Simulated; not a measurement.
# EuF₂: density-of-states calculation

System: EuF₂ (Fm-3m, 3 atoms in the cell).
Method: DFT PBE, scalar-relativistic, plane waves, PAW, no spin polarisation.

It belongs to a series of runs on one base structure; here: no spin, no U: the state that is screened. Figures and captions count atoms from 1; the log counts them from 0 in places.

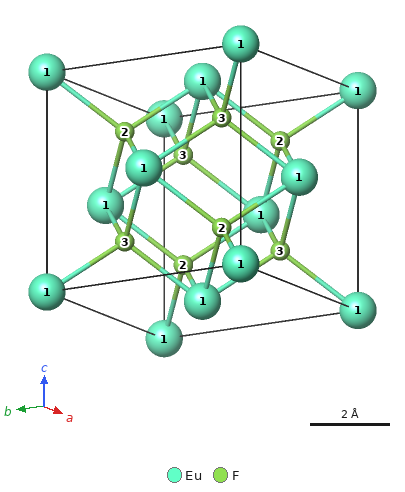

The structure as given in the input (ball-and-stick view of the cell 4 times as large as that of the calculation, set on its symmetry axes, seen at an oblique angle; atoms are numbered from 1 in the order of the input). Near neighbours in the crystal (not all of them lie inside the picture): Eu has 8 F at 2.51 Å; F has 4 Eu at 2.51 Å.

The input:
```yaml
crystal:
  lattice:
    - [0.0, 2.897999016, 2.897999016]
    - [2.897999016, 0.0, 2.897999016]
    - [2.897999016, 2.897999016, 0.0]
  atoms:
    - { symbol: Eu, position: [0.0, 0.0, 0.0] }
    - { symbol: F, position: [0.25, 0.25, 0.25] }
    - { symbol: F, position: [0.75, 0.75, 0.75] }
basis:
  ecutwfc: 420
  ecutrho_ratio: 4
kpoints:
  mp_grid: { grid: [6, 6, 6] }
hamiltonian:
  xc: pbe
scf:
  occupations: { method: gaussian, width: 0.05 }
  n_extra_bands: 20
output:
  forces: true
  stress: true
  eigenvalues: true
  populations: true
  hubbard: { sites: [{ species: Eu, l: f }] }
  dos: { projected: true, de: 0.02 }
  write_density: true
  write_potential: true
  elf: true
  volumetric_format: npy
```

Command:
```bash
dft run input.yaml --threads 4 --pin off --max-ram 6144MiB --backend cpu --events-out ev --progress --plain --runs-dir out
```

The program's output:
```
Eu: projections on atomic orbitals take those of the free atom [Kr 4d10] 4f7 5s2 5p6 5d0 6s2, of charge +0.00 (hamiltonian.pseudopotentials.projection_atoms); the dataset's partial waves leave at most 1.0e-3 of an orbital's norm unspanned inside its sphere
scf.n_extra_bands = 20 over 16 filled bands (N_el = 31.0): the run solves 36 bands
Engine: dft, aarch64-unknown-linux-gnu
Pseudopotentials: kind: paw
Pseudopotential: Eu, paw, valence charge 17, recommended cutoff 420 eV (normal), Eu.paw
Pseudopotential: F, paw, valence charge 7, recommended cutoff 420 eV (normal), F.paw
Functional definition: PBE
  parameter kappa = 0.804
  parameter beta = 0.06672455060314922
  exchange = pbe_x(kappa = kappa, mu = beta*pi^2/3)
  correlation = pbe_c(beta = beta)
Crystal: 3 atoms, lattice volume = 48.677 Å³
Basis set: ecut = 420 eV, 941 PW (Γ), exchange–correlation on 60×60×60 points (8 copies of the dense FFT grid, shifted against one another)
Bands: 36, of which v1, the nominal top of the filled ones, is band 16 counted from 1 (15 counted from 0)
Symmetry: 48 space group operations
Space group: Fm-3m (ITA 225), of the structure as read, at distance tolerance 3.7e-5 Å
k-points: 16 of 216
Non-local potential: Eu, projectors of the file, l = 0: 3, l = 1: 2, l = 2: 2, l = 3: 3
Non-local potential: F, projectors of the file, l = 0: 2, l = 1: 2, l = 2: 1
PAW form: soft (Blöchl's): semilocal exchange-correlation on the pseudo side does not see the compensation charge
PAW one-centre angular grid: Eu, 590 points (default); XC on 64 Gauss nodes
PAW one-centre angular grid: F, 110 points (default); XC on 64 Gauss nodes
Initial density: superposition of atomic densities (neutral atoms: chi_scale 0, normalization atom), corrected by the library's trained network
Initial wavefunctions: pseudopotential atomic-orbital guess
Functional: x = pbe(κ = 0.804, μ = 0.2195149727645171), c = pbe(β = 0.06672455060314922)
SCF iter   1: F=—  HF=-10381.246298 eV  |F-HF|=—  |Δ(HF+E_count)|=         —  Δρ=2.06e-2  dr2=4.95e-2  ethr=1.77e-3  ⟨swp⟩=5.6  Hψ=2700  notcnv=0  defer=64
preconditioner: auto → LDOS  [metal: Δε(μ)=0.001 eV  Ē_g=20.582 eV  σ=0.050 eV  W_gap=0.01  n_scr=14 (ndim 8)  ℏωp=28.7 eV  f_vac=0.109  D(μ)=70.03/eV (n_scr^D=3478)  β→1.0]
SCF iter   2: F=—  HF=-10381.516932 eV  |F-HF|=—  |Δ(HF+E_count)|=   2.71e-1  Δρ=3.56e-2  dr2=1.56e-1  ethr=1.60e-4  ⟨swp⟩=2.0  Hψ=822  notcnv=0  defer=153
SCF iter   3: F=—  HF=-10381.468605 eV  |F-HF|=—  |Δ(HF+E_count)|=   4.83e-2  Δρ=6.14e-3  dr2=5.40e-3  ethr=1.60e-4  ⟨swp⟩=2.6  Hψ=816  notcnv=0  defer=153
SCF iter   4: F=—  HF=-10381.470315 eV  |F-HF|=—  |Δ(HF+E_count)|=   1.71e-3  Δρ=5.69e-3  dr2=1.19e-2  ethr=1.74e-5  ⟨swp⟩=2.0  Hψ=646  notcnv=0  defer=153
SCF iter   5: F=—  HF=-10381.469384 eV  |F-HF|=—  |Δ(HF+E_count)|=   9.31e-4  Δρ=5.38e-3  dr2=1.12e-2  ethr=1.74e-5  ⟨swp⟩=1.0  Hψ=423  notcnv=0  defer=153
SCF iter   6: F=—  HF=-10381.472257 eV  |F-HF|=—  |Δ(HF+E_count)|=   2.87e-3  Δρ=1.12e-2  dr2=1.14e-2  ethr=1.74e-5  ⟨swp⟩=2.0  Hψ=538  notcnv=0  defer=153  recentre
SCF iter   7: F=—  HF=-10381.464082 eV  |F-HF|=—  |Δ(HF+E_count)|=   8.18e-3  Δρ=9.56e-3  dr2=7.21e-3  ethr=1.74e-5  ⟨swp⟩=1.2  Hψ=428  notcnv=0  defer=153
SCF iter   8: F=—  HF=-10381.465788 eV  |F-HF|=—  |Δ(HF+E_count)|=   1.71e-3  Δρ=5.29e-3  dr2=2.34e-3  ethr=1.74e-5  ⟨swp⟩=2.0  Hψ=450  notcnv=0  defer=153
SCF iter   9: F=—  HF=-10381.467312 eV  |F-HF|=—  |Δ(HF+E_count)|=   1.52e-3  Δρ=1.90e-3  dr2=1.47e-3  ethr=7.56e-6  ⟨swp⟩=2.8  Hψ=787  notcnv=0  defer=156
SCF iter  10: F=—  HF=-10381.467354 eV  |F-HF|=—  |Δ(HF+E_count)|=   4.14e-5  Δρ=5.93e-4  dr2=1.47e-4  ethr=4.76e-6  ⟨swp⟩=1.0  Hψ=684  notcnv=0  defer=156
SCF iter  11: F=—  HF=-10381.467355 eV  |F-HF|=—  |Δ(HF+E_count)|=   1.38e-6  Δρ=3.93e-5  dr2=4.22e-7  ethr=4.74e-7  ⟨swp⟩=1.1  Hψ=413  notcnv=0  defer=156
SCF iter  12: F=—  HF=-10381.467191 eV  |F-HF|=—  |Δ(HF+E_count)|=   1.64e-4  Δρ=1.35e-5  dr2=6.49e-8  ethr=3.23e-10  ⟨swp⟩=12.4  Hψ=4428  notcnv=0
SCF iter  13: F=—  HF=-10381.467191 eV  |F-HF|=—  |Δ(HF+E_count)|=   1.68e-7  Δρ=4.06e-5  dr2=7.97e-7  ethr=2.09e-10  ⟨swp⟩=2.0  Hψ=675  notcnv=0  recentre
SCF iter  14: F=-10381.467191 eV  HF=-10381.467191 eV  |F-HF|=7.63e-8  |Δ(HF+E_count)|=   3.85e-8  Δρ=1.30e-5  dr2=7.87e-8  ethr=2.09e-10  ⟨swp⟩=6.7  Hψ=2836  notcnv=0
SCF 1 converged in 14 iterations: F = -10381.467191 eV  dr2 = 7.87e-8
  greatest PAW one-centre occupation: 0.990 electrons in one spin orbital (limit 2), on the Eu atom at site 0 (counted from 0), in its partial waves of l = 0
```

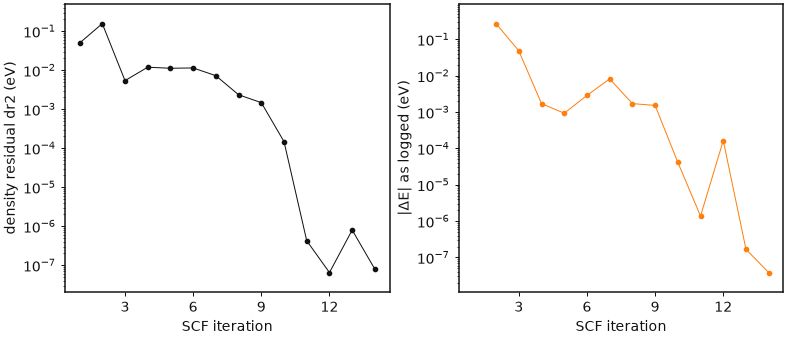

Convergence of the self-consistent field: density residual dr2 and size of the energy change against the SCF iteration. The residual falls unevenly and jumps up by a factor of two or more 3 times on the way down.

```
SCF converged after 14 iterations
Free energy (F): -10381.467191 eV
Harris-Foulkes:  -10381.467191 eV  (|F-HF|=7.63e-8)
Internal energy: -10381.435331 eV  (E = F + TS)
E sigma→0 (E₀):  -10381.451261 eV
Entropy (-TS):   -0.031860 eV (-10.620 meV/atom)
Fermi energy:    12.132267 eV
--- Per-component energies (eV) ---
  E_band       = -34.686184
  E_kinetic    = 770.418359
  E_local      = -3004.623547  (includes V_loc(G=0)·N_el)
  E_nonlocal   = 615.785962
  E_hartree    = 1168.724334
  E_xc         = -339.611209
  E_vxc        = -410.930307  (∫ρ·V_xc dr)
  E_paw        = -6781.199201  (= ΣΔE_a)
  E_vpaw       = -342.775319  (= ΣTr[D̂ρ^β])
  E_aug_tail   = 0.004163  (compensation charges beyond the density's cutoff)
  E_ewald      = -2810.934192
  E_smearing   = -0.031860  (= −TS)
  E_closure    = -0.000000  (closes the sum)
  Σ components = -10381.467191   (vs F -10381.467191, Δ=0.00e0)
--- Forces (eV/Å), atoms counted from 1 ---
  atom   1  Eu    -0.00000000    -0.00000000    -0.00000000
  atom   2  F      0.00000000    -0.00000000     0.00000000
  atom   3  F      0.00000000     0.00000000    -0.00000000
  max |Σ_I F_I| component: 2.31e-18 eV/Å
--- Stress (GPa, compression-positive) ---
       -1.872891      -0.000000      -0.000000
       -0.000000      -1.872891       0.000000
        0.000000      -0.000000      -1.872891
  P = ⅓ Tr σ = -1.8729 GPa (-18.729 kbar)
--- Band table (eV; the first three rows and the last of 16) ---
  k-point 0: bands = ["-29.4923", "-14.5441", "-14.1030", "-8.4632", "-8.4632", "-8.4632", "3.1003", "3.1003", "3.1003", "4.7425", "4.7425", "4.7425", "11.5208", "12.1080", "12.1080", "12.1080", "12.2760", "12.2760", "12.2760", "12.5608", "14.4667", "14.4667", "17.1324", "17.1324", "17.1324", "21.6946", "21.6946", "21.6946", "25.8452", "30.7895", "30.7895", "30.7895", "30.8347", "30.8347", "32.2647", "32.2647"]
  k-point 1: bands = ["-29.4836", "-14.5795", "-14.1480", "-8.4829", "-8.4829", "-8.4184", "3.2204", "3.2204", "3.3573", "4.4925", "4.6669", "4.6669", "12.0858", "12.0858", "12.1093", "12.1708", "12.2675", "12.2775", "12.2775", "12.5670", "14.5003", "14.5003", "16.8143", "17.1084", "17.1084", "20.3010", "22.3512", "22.3512", "27.4178", "28.7663", "28.7663", "29.6706", "30.7039", "30.7039", "32.6091", "32.7479"]
  k-point 2: bands = ["-29.4661", "-14.6164", "-14.2752", "-8.5216", "-8.5216", "-8.3185", "3.4731", "3.4731", "3.8707", "4.1000", "4.5119", "4.5119", "12.0505", "12.0505", "12.1042", "12.1119", "12.2828", "12.2828", "12.5833", "13.6161", "14.5668", "14.5668", "16.1513", "17.0608", "17.0608", "18.8657", "23.8479", "23.8479", "26.3660", "26.9281", "26.9281", "30.0162", "30.0162", "30.5621", "32.7074", "32.7074"]
  k-point 15: bands = ["-29.4456", "-14.6468", "-14.4255", "-8.6603", "-8.4926", "-8.1863", "3.0237", "3.7075", "4.0987", "4.3996", "4.6081", "4.7711", "11.9899", "12.0401", "12.0528", "12.0985", "12.2273", "12.2431", "12.6454", "13.0095", "14.9670", "15.4114", "15.9463", "17.2567", "19.7760", "19.9473", "20.6012", "21.3593", "25.2848", "25.5315", "27.3750", "29.0045", "30.4970", "30.5111", "31.6374", "33.4646"]
--- Löwdin populations: 3 sites ---
  site symbol       q [e]
     0     Eu     16.1970
     1      F      7.3806
     2      F      7.3806
  spilling = 0.001347 (of n_electrons = 31.000000)
--- Occupation matrices: 1 shell (Löwdin-built; ε = 2.00e-2, provisional) ---
  Eu0 f_4F: site group Oh (m-3m)
  Eu0 f_4F -      Tr n = 3.4698  λ = 0.023 0.233 0.233 0.233 0.915 0.915 0.915  [xyz 1.00 (A2u 1.00) A2u(1.00) | 3× z3 0.33 (T1u 1.00) T1u(1.00) | 3× z(x2-y2) 0.33 (T2u 1.00) T2u(1.00)]
  Tr n, λ and their labels are of the run-group-symmetrised matrices; stabiliser: 96 of 96 elements of G0×{1,Θ} (closed), max defect 3.3e-15 at τ = 4.2e-3
```

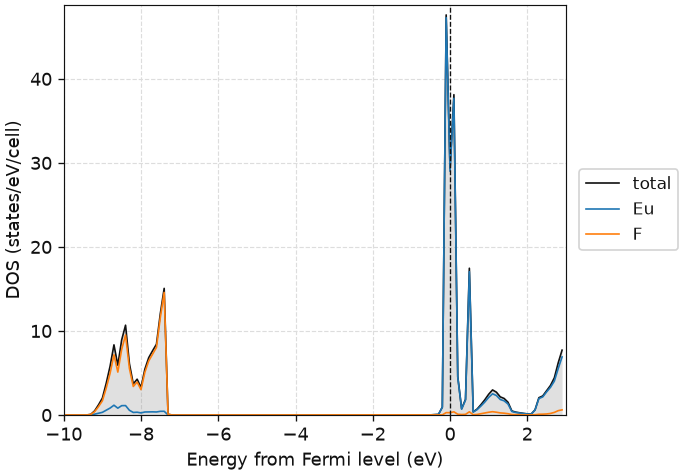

Density of states (projected on Löwdin-orthogonalised atomic shells), with energies from the Fermi level. There are states at the Fermi level: a metal at this level of theory.

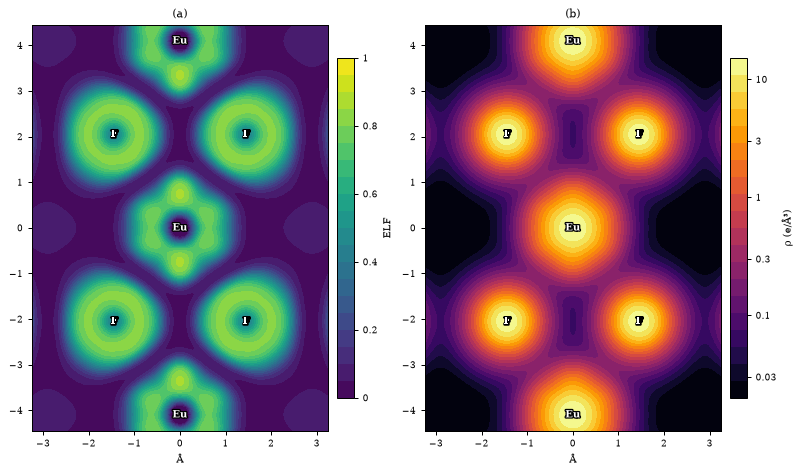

(a) ELF; (b) valence pseudo-density on the (110) plane of the conventional cell. Eu–F (2.51 Å): ρ at the midpoint is about 0.25 e/Å³; the ELF is about 0.05 at the midpoint (no shared pair; the contact is polar). Away from the nuclei the density in this plane falls to 0.02 e/Å³ at its lowest. The strong features right at Eu lie inside the PAW spheres (semicore, d or f shells) and say nothing about bonding. The fields are those of the smooth PAW valence density.

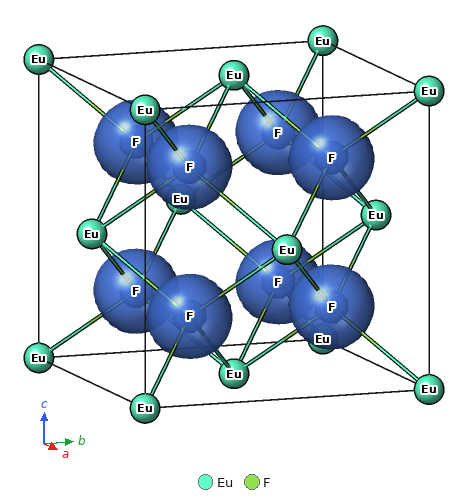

Isosurface of the ELF at 0.7 (blue), seen slightly off an axis. Core shells and regions of very low density are left out. Sticks mark near contacts. The outline is the cell set on symmetry axes. Profiles from the grid: Eu–F (2.51 Å): the ELF is about 0.05 at the midpoint (no shared pair; the contact is polar).

Key numbers:

- outcome: converged
- space group (tolerance 0.01 Å): Fm-3m (225)
- electrons treated: 31
- free energy: −10381.4672 eV
- Fermi energy: 12.132 eV
- gap on the k-point mesh: none (metallic)
- pressure: −1.87 GPa
- largest force (length of the vector): under 0.001 eV/Å
- hardware: 4 threads of Arm Neoverse V1, 24 GiB of memory available, shared host
- wall time: 1.1 s (CPU time 3.4 s)
- peak memory: 0.34 GiB

Remarks:

The f shell of Eu is treated without spin polarisation, U or a localised state, so a metallic result may be an artefact of the set-up.
